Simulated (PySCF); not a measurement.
## Run report: K, atomic calculation

System: K, configuration 1s2 2s2 2p6 3s2 3p6 4s1, multiplicity 2.
Method: unrestricted revPBE, def2-TZVPPD, non-relativistic, point nucleus (PySCF).

### Input file
```python
from pyscf import gto, scf, dft, mp, cc
import basis_set_exchange as bse
mol = gto.M(atom="K 0 0 0", charge=0, spin=1, symmetry="D2h",
            basis=gto.basis.parse(bse.get_basis("def2-TZVPPD", elements=["K"], fmt="nwchem")))
mf = dft.UKS(mol, xc="PBE_R,PBE")
mf.irrep_nelec = {'Ag': (4, 3), 'B1u': (2, 2), 'B2u': (2, 2), 'B3u': (2, 2)}
mf.kernel()
```

The script is an equivalent of what the driver set up; the driver started from orbitals of its own, so the log can be shorter than this script's would be, and it computed the properties (radii, ⟨L²⟩, response) afterwards. It held the occupations shell by shell, which the script's counts by irreducible representation don't always enforce.

### The program's output (extracts)
```
damping factor = 0
level_shift factor = 0
DIIS = <class 'pyscf.scf.diis.CDIIS'>
diis_start_cycle = 1
diis_space = 10
diis_damp = 0
SCF conv_tol = 1e-09
SCF conv_tol_grad = None
number electrons alpha = 10  beta = 9
XC functionals = PBE_R,PBE
    Y. Zhang and W. Yang.,  Phys. Rev. Lett. 80, 890 (1998)
    J. P. Perdew, K. Burke, and M. Ernzerhof.,  Phys. Rev. Lett. 77, 3865 (1996)
    J. P. Perdew, K. Burke, and M. Ernzerhof.,  Phys. Rev. Lett. 78, 1396 (1997)
cycle= 1 E= -599.808214476441  delta_E= -0.0031  |g|= 0.0129  |ddm|= 0.253
cycle= 2 E= -599.808262901735  delta_E= -4.84e-05  |g|= 0.0092  |ddm|= 0.0373
cycle= 3 E= -599.808301576313  delta_E= -3.87e-05  |g|= 0.000135  |ddm|= 0.0157
cycle= 4 E= -599.80830158066  delta_E= -4.35e-09  |g|= 5.24e-06  |ddm|= 0.000696
cycle= 5 E= -599.808301580692  delta_E= -3.17e-11  |g|= 3.28e-07  |ddm|= 4.67e-05
converged SCF energy = -599.808301580692  <S^2> = 0.75003882  2S+1 = 2.0000388
```

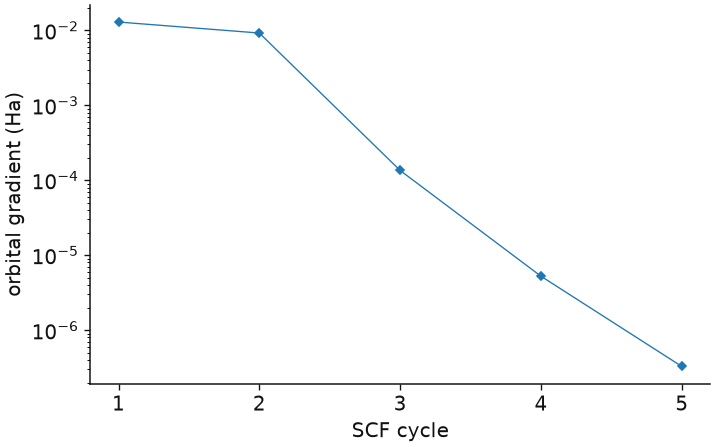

Fig. 1: Convergence: orbital gradient against the SCF cycle. The residual falls at every step. It goes from 0.013 to 3.3×10⁻⁷ in 5 steps.

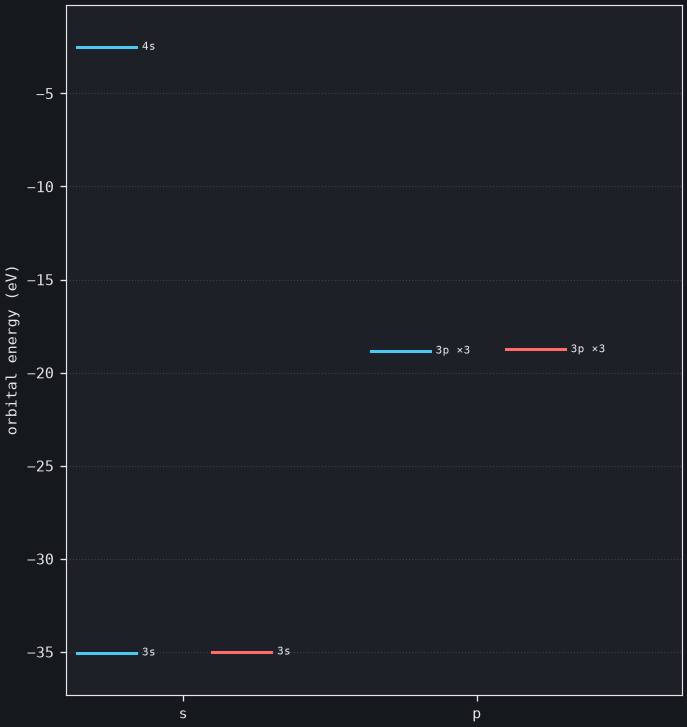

Fig. 2: Orbital energies of the mean field, from the top down to −35.0 eV, by angular momentum, α spin at the left of each column and β at the right; ×n counts the orbitals under one label. The highest filled orbital is 4s α at −2.50 eV, the lowest empty one s β at −1.64 eV.

### Results in brief

| quantity | value |
| --- | --- |
| outcome | converged |
| total energy | −599.808302 hartree |
| kinetic energy | 598.827244 hartree |
| ⟨S²⟩ | 0.750 |
| SCF iterations | 5 |
| hardware | 1 CPU thread, shared host |
